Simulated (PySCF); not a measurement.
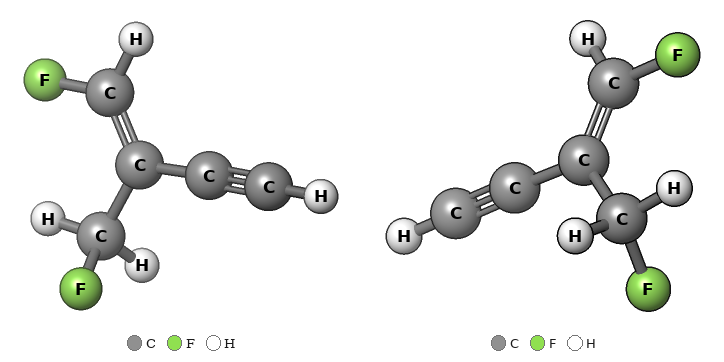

Two views of one molecule.

Computed geometry: PBE0-D3(BJ)/def2-SVP optimisation. No frequency run is at hand to confirm it as a minimum.

Description:

The molecule is C5H4F2. SMILES: `C#C/C(=C/F)CF`. It has no ring. Among its groups: alkene, alkyne, C–F bond. This geometry has C1 symmetry. Coordination: 2 C linear; 2 C trigonal planar; 1 C tetrahedral.

The parts below concern this one geometry. Atoms keep their numbers from picture to picture.

**Geometry**

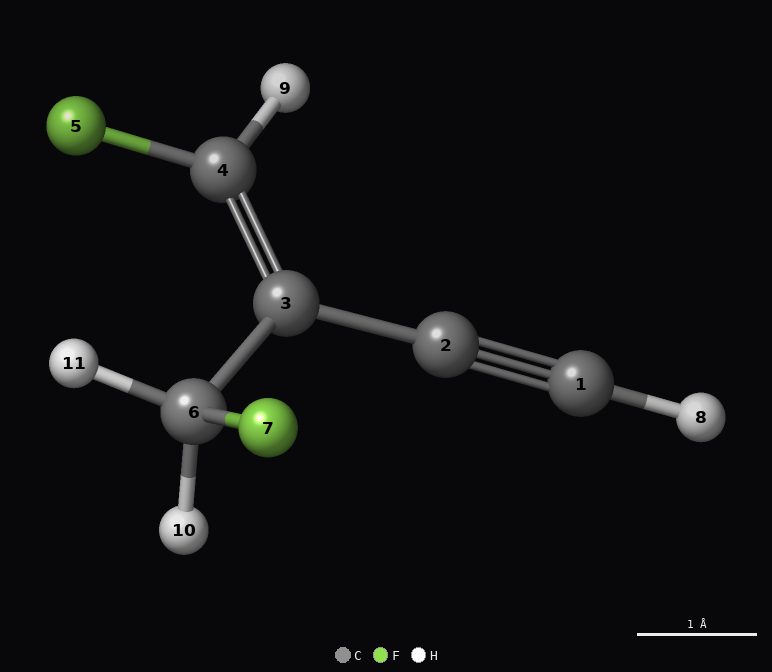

Numbered structure. No frequency run is at hand to confirm it as a minimum.

Give the bond lengths.

| bond | length (Å) | order |
| --- | --- | --- |
| C1–C2 | 1.213 | triple |
| C1–H8 | 1.074 | single |
| C2–C3 | 1.425 | single |
| C3–C4 | 1.342 | double |
| C3–C6 | 1.503 | single |
| C4–F5 | 1.323 | single |
| C4–H9 | 1.093 | single |
| C6–F7 | 1.369 | single |
| C6–H10 | 1.103 | single |
| C6–H11 | 1.100 | single |

**NMR shielding**

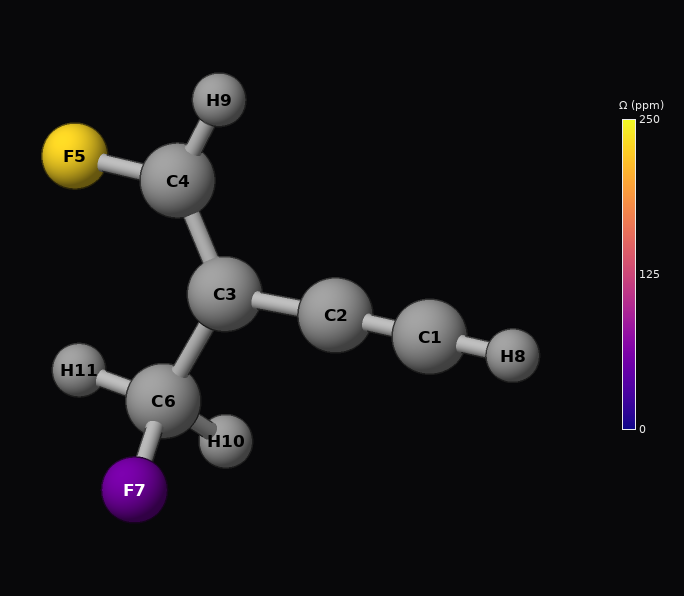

The F atoms are coloured by the span of their shielding tensor. No frequency run is at hand to confirm it as a minimum. Method: GIAO PBE0/cc-pVDZ NMR shielding, non-relativistic, gas phase (PySCF 2.14.0). Principal shieldings σ11 ≤ σ22 ≤ σ33, span Ω = σ33 − σ11, skew κ = 3(σiso − σ22)/Ω.

Which F atom has the most anisotropic shielding?

Answer. F5, with a span of 229 ppm.

Give the shielding tensors of the F atoms.

```csv
atom,σ11,σ22,σ33,σiso,Ω,κ
F5,203.7,234.2,432.8,290.2,229.1,0.73
F7,398.8,410.1,458.0,422.3,59.1,0.62
```

Shieldings and span in ppm.

**Levels of theory compared**

No frequency run is at hand to confirm it as a minimum. Program: PySCF 2.14.0.

At this fixed geometry, give HOMO energy (eV), dipole (D), HOMO–LUMO gap (eV) at these levels: PBE0/6-311+G(2d,p); PBE0/6-31G*; PBE0/IGLO-III; PBE0/aug-cc-pVDZ; PBE0/cc-pVDZ; PBE0/cc-pVTZ; PBE0/def2-SVP; PBE0/def2-TZVP; PBE0/pcSseg-0; PBE0/pcSseg-2.

```
             level  HOMO energy (eV)  dipole (D)  HOMO–LUMO gap (eV)
PBE0/6-311+G(2d,p)             −7.26        1.81                6.08
       PBE0/6-31G*             −6.86        1.73                6.23
     PBE0/IGLO-III             −7.24        1.77                6.09
  PBE0/aug-cc-pVDZ             −7.23        1.77                6.07
      PBE0/cc-pVDZ             −7.03        1.71                6.20
      PBE0/cc-pVTZ             −7.17        1.72                6.15
     PBE0/def2-SVP             −7.13        1.77                6.20
    PBE0/def2-TZVP             −7.21        1.74                6.13
     PBE0/pcSseg-0             −7.34        2.16                6.29
     PBE0/pcSseg-2             −7.25        1.81                6.10
```

**Charges**

The questions are on Mulliken charges. No frequency run is at hand to confirm it as a minimum. Method: PBE0/def2-TZVP, gas phase (PySCF 2.14.0).

List the Mulliken charges.

```json
{"atom": "C1", "value (e)": "−0.11"}
{"atom": "C2", "value (e)": "0.03"}
{"atom": "C3", "value (e)": "−0.20"}
{"atom": "C4", "value (e)": "0.10"}
{"atom": "F5", "value (e)": "−0.17"}
{"atom": "C6", "value (e)": "0.00"}
{"atom": "F7", "value (e)": "−0.22"}
{"atom": "H8", "value (e)": "0.18"}
{"atom": "H9", "value (e)": "0.14"}
{"atom": "H10", "value (e)": "0.12"}
{"atom": "H11", "value (e)": "0.12"}
```

Mulliken values depend strongly on the basis set and can even reverse the polarity of a bond.

Run times: 11 timed runs behind this (inputs of 11 atoms) took 3.7 to 31 s of wall time each (median 15 s), on one thread of Intel Xeon 6975P-C. Of these: PBE0/pcSseg-0 NMR shielding, 3.7 s; PBE0/def2-SVP NMR shielding, 6.3 s; PBE0/aug-cc-pVDZ NMR shielding, 14 s; PBE0/def2-TZVP NMR shielding, 19 s; PBE0/IGLO-III NMR shielding, 25 s; PBE0/pcSseg-2 NMR shielding, 31 s. This isn't a like-for-like benchmark. The hosts were shared with other jobs, which can slow a run.
